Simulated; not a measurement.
# Geometry relaxation of C2H7Al (part 2 of 2)

The same run, continued: C2H7Al; RHF/def2-SVP. The input holds or restrains some coordinates. It belongs to a series of runs on one base structure; here: pulled along the bonds that form and break, towards end B.

Geometry of the input (Å):
```
Al 0.0000  0.0000  0.0000
H  1.2076  0.0000  1.2804
H  1.7126  0.0000  0.4057
C  -1.7060  0.0000  -0.9850
H  -2.2662  -0.9305  -0.7558
H  -2.3102  0.8797  -0.6796
C  -1.4298  0.0696  -2.4781
H  -2.3466  -0.2101  -3.0379
H  -1.1306  1.1028  -2.7518
H  -0.6104  -0.6331  -2.7365
```

Output, continued:
```
Atom 7 at    -1.684586    -0.037957    -3.072574 Å, force     0.000800     0.002827    -0.013726 eV/Å
Atom 8 at    -0.594102     1.092239    -2.285824 Å, force     0.007981     0.016677    -0.007009 eV/Å
Atom 9 at    -0.254668    -0.632841    -2.249415 Å, force     0.022666    -0.014590    -0.002190 eV/Å
Dipole moment:     0.043793    -0.060831    -0.224038 e Å
```

Trajectory as extended XYZ (Å, eV, eV/Å), 10 of the 19 frames kept, from step=1 to step=19:
```
10
Properties=species:S:1:pos:R:3:forces:R:3 step=1 energy=-8745.48047
Al    0.0000    0.0000    0.0000    3.0532   0.0334   1.8461
H     1.2076    0.0000    1.2804   -2.7368  -0.0061   1.7283
H     1.7126    0.0000    0.4057   -0.2612  -0.0003  -3.1793
C    -1.7060    0.0000   -0.9850   -0.4056   0.0819   0.2825
H    -2.2662   -0.9305   -0.7558    0.2647   0.6416   0.2037
H    -2.3102    0.8797   -0.6796    0.1774  -0.7268   0.1141
C    -1.4298    0.0696   -2.4781    0.0316  -0.0964  -0.6825
H    -2.3466   -0.2101   -3.0379    0.5785   0.2656   0.0610
H    -1.1306    1.1028   -2.7518   -0.0790  -0.7458  -0.1127
H    -0.6104   -0.6331   -2.7365   -0.6228   0.5529  -0.2611
10
Properties=species:S:1:pos:R:3:forces:R:3 step=3 energy=-8745.96101
Al   -0.3131    0.0005   -0.2286    6.0083  -0.0594   3.0011
H     1.4708   -0.0001    1.3602    3.0995   0.0015  -2.4745
H     1.8841   -0.0001    0.6065   -0.6807   0.0012   4.0819
C    -1.7886    0.0011   -1.0153   -6.2482   0.1428  -3.1736
H    -2.2791   -0.9288   -0.7544   -0.7662  -0.2024   0.0386
H    -2.3261    0.8767   -0.6793   -0.9110   0.1388   0.0066
C    -1.4358    0.0684   -2.4912   -0.7827   0.0902  -0.4136
H    -2.3419   -0.2066   -3.0427    0.5171   0.1343  -0.5438
H    -1.1311    1.0924   -2.7543   -0.0427  -0.4055  -0.2326
H    -0.6188   -0.6250   -2.7396   -0.1934   0.1585  -0.2903
10
Properties=species:S:1:pos:R:3:forces:R:3 step=5 energy=-8747.79618
Al   -0.3481   -0.0057   -0.2512    2.1849  -0.0751   1.1944
H     1.7870    0.0002    1.4695    0.0689   0.0034   1.1972
H     2.1529    0.0001    0.8542    1.0175   0.0024  -0.4963
C    -1.9731    0.0047   -1.0941   -0.3756   0.0898  -0.1436
H    -2.3979   -0.9413   -0.7831   -0.9483  -0.1529  -0.2046
H    -2.4536    0.8905   -0.7086   -1.0645   0.1400  -0.2394
C    -1.4985    0.0690   -2.5361   -0.6184  -0.0005  -0.1869
H    -2.3397   -0.2034   -3.1585    0.1270   0.0360  -0.8592
H    -1.1517    1.0767   -2.7826   -0.1420  -0.0686  -0.1999
H    -0.6569   -0.6123   -2.7482   -0.2495   0.0254  -0.0617
10
Properties=species:S:1:pos:R:3:forces:R:3 step=7 energy=-8748.53201
Al   -0.2146   -0.0489    0.0244   -1.0276  -0.0357  -0.4338
H     2.0311    0.0225    1.6690   -0.1867   0.0048   1.5000
H     2.3711    0.0299    1.0484    1.1755   0.0347  -0.9630
C    -1.9013    0.0002   -1.0939   -0.3511   0.0245  -0.3286
H    -2.5031   -0.9058   -0.9011    0.1845   0.0204   0.0736
H    -2.5830    0.8301   -0.8365    0.2017  -0.0753   0.0631
C    -1.5886    0.0720   -2.6054    0.0743  -0.1561  -0.1917
H    -2.4636   -0.1175   -3.2422    0.0993   0.0601   0.1707
H    -1.2033    1.0573   -2.8860    0.0094  -0.0212   0.0058
H    -0.8243   -0.6614   -2.9152   -0.1793   0.1438   0.1038
10
Properties=species:S:1:pos:R:3:forces:R:3 step=9 energy=-8748.57777
Al   -0.3424   -0.0438    0.2162   -1.0269  -0.0377  -0.3259
H     2.0503    0.0423    1.6402   -0.1546  -0.0224   1.5470
H     2.3348    0.0619    0.9943    1.1484   0.0673  -1.1829
C    -1.8602   -0.0184   -1.1196    0.0272  -0.0112  -0.1714
H    -2.4296   -0.9407   -0.9167   -0.0089  -0.0043   0.0317
H    -2.5380    0.7981   -0.8253   -0.0115   0.0043   0.0361
C    -1.5809    0.0754   -2.6301   -0.0005   0.0091   0.0406
H    -2.4912   -0.0107   -3.2294   -0.0119   0.0117   0.0014
H    -1.1166    1.0292   -2.8970    0.0215  -0.0079   0.0159
H    -0.9058   -0.7148   -2.9712    0.0173  -0.0088   0.0076
10
Properties=species:S:1:pos:R:3:forces:R:3 step=11 energy=-8748.65020
Al   -0.5878    0.0247    0.4892   -0.9562  -0.0096  -0.1170
H     2.0295    0.0356    1.4229    0.0189  -0.0476   1.3794
H     2.1926    0.0615    0.7324    0.8226   0.0523  -1.3269
C    -1.8431   -0.0372   -1.0968    0.0363  -0.0248   0.0223
H    -2.4118   -0.9686   -0.9256    0.0163   0.0272   0.0092
H    -2.5546    0.7641   -0.8297   -0.0248  -0.0042  -0.0016
C    -1.4944    0.0762   -2.5855    0.0027   0.0466   0.0147
H    -2.3847    0.0366   -3.2192    0.0054  -0.0054  -0.0117
H    -0.9881    1.0184   -2.8139    0.0318  -0.0206   0.0204
H    -0.8373   -0.7328   -2.9125    0.0471  -0.0138   0.0113
10
Properties=species:S:1:pos:R:3:forces:R:3 step=13 energy=-8748.74539
Al   -0.7966    0.0893    0.6711   -0.7076   0.0326   0.1196
H     1.9421    0.0112    1.1124    0.1684  -0.0553   1.2988
H     1.9702    0.0376    0.4010    0.4449   0.0316  -1.4349
C    -1.8515   -0.0343   -1.0406    0.0140  -0.0198  -0.0071
H    -2.3969   -0.9849   -0.9086   -0.0114   0.0103   0.0012
H    -2.6150    0.7408   -0.8467   -0.0125  -0.0180  -0.0052
C    -1.3768    0.0813   -2.4926    0.0250   0.0223   0.0025
H    -2.2094    0.0263   -3.2003    0.0352  -0.0006   0.0003
H    -0.8651    1.0297   -2.6767    0.0192  -0.0053   0.0028
H    -0.6807   -0.7185   -2.7575    0.0249   0.0022   0.0219
10
Properties=species:S:1:pos:R:3:forces:R:3 step=15 energy=-8748.85603
Al   -0.9685    0.1573    0.8315   -0.4849   0.0218  -0.0483
H     1.8258   -0.0029    0.8085    0.2531  -0.0158   1.0131
H     1.7357    0.0030    0.0946    0.1038  -0.0186  -1.1990
C    -1.8459   -0.0350   -0.9866   -0.0017   0.0163   0.1287
H    -2.3718   -1.0013   -0.8909    0.0164   0.0162  -0.0074
H    -2.6522    0.7128   -0.8621    0.0217  -0.0300  -0.0303
C    -1.2645    0.0874   -2.4015    0.0056   0.0074   0.0595
H    -2.0438    0.0163   -3.1674    0.0598  -0.0028   0.0273
H    -0.7560    1.0433   -2.5535    0.0105  -0.0068   0.0241
H    -0.5384   -0.7023   -2.6113    0.0157   0.0123   0.0323
10
Properties=species:S:1:pos:R:3:forces:R:3 step=17 energy=-8748.91358
Al   -1.0555    0.2524    0.8880   -0.3171   0.0693   0.2070
H     1.6670   -0.0584    0.4820    0.4576  -0.0180   1.2878
H     1.4788   -0.0539   -0.2061   -0.1961  -0.0312  -1.4772
C    -1.8647   -0.0254   -0.9314   -0.0186   0.0094  -0.0055
H    -2.3472   -1.0139   -0.8583    0.0042  -0.0125  -0.0071
H    -2.7093    0.6856   -0.8974    0.0059  -0.0177  -0.0175
C    -1.1543    0.0989   -2.2838    0.0440  -0.0267  -0.0670
H    -1.8398   -0.0564   -3.1239    0.0623   0.0103   0.0431
H    -0.7040    1.0865   -2.4201   -0.0062  -0.0135   0.0264
H    -0.3505   -0.6369   -2.3876   -0.0360   0.0307   0.0098
10
Properties=species:S:1:pos:R:3:forces:R:3 step=19 energy=-8748.94052
Al   -1.1266    0.3625    0.9566   -0.2259   0.0477   0.0854
H     1.4950   -0.0791    0.1968    0.7070   0.0132   1.3565
H     1.2063   -0.0890   -0.4528   -0.4808  -0.0598  -1.4557
C    -1.8524   -0.0291   -0.8854    0.0026  -0.0126   0.0199
H    -2.2758   -1.0441   -0.8221   -0.0182  -0.0074   0.0110
H    -2.7362    0.6295   -0.9340   -0.0035  -0.0038   0.0134
C    -1.0564    0.1062   -2.1898   -0.0128   0.0179  -0.0077
H    -1.6846   -0.0380   -3.0726    0.0008   0.0028  -0.0137
H    -0.5941    1.0922   -2.2858    0.0080   0.0167  -0.0070
H    -0.2547   -0.6328   -2.2494    0.0227  -0.0146  -0.0022
```

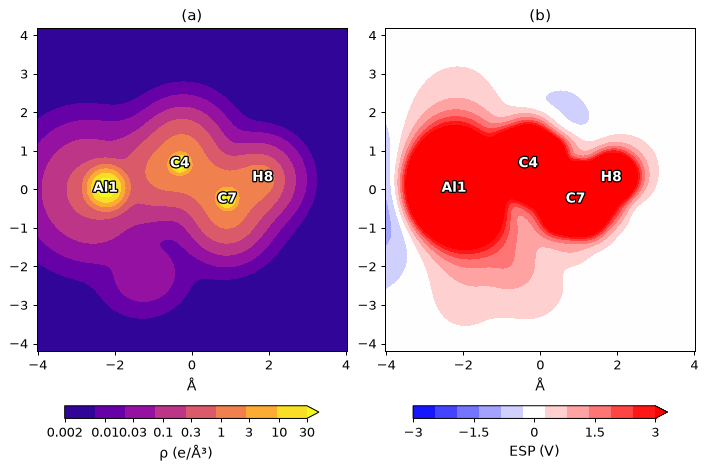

**Figure 1.** (a) total electron density; (b) molecular electrostatic potential on the plane of atoms Al1, C4 and C7. Atoms in the plane: Al, C and H. C–C (1.53 Å): ρ is about 1.6 e/Å³ halfway. C–H (1.09 Å): ρ is about 1.9 e/Å³ halfway.

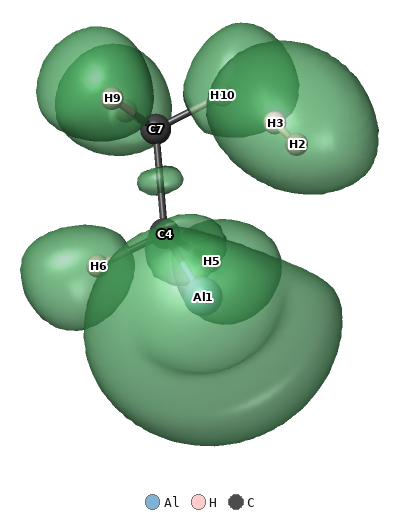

**Figure 2.** Isosurface of the electron localisation function at 0.9 (green), seen at an oblique angle. Only the valence region is drawn (cores and ρ < 0.01 e/Å³ removed).

Cost: the run behind this (10 atoms in its input) took 17 s (wall time) on one thread of Arm Neoverse V2, with a peak memory of 0.13 GiB. Launch command: `dft run input.yaml --threads 1 --pin off --max-ram 2048MiB --backend cpu --events-out ev --progress --plain --runs-dir out`. The host was shared, and the program was a development build.
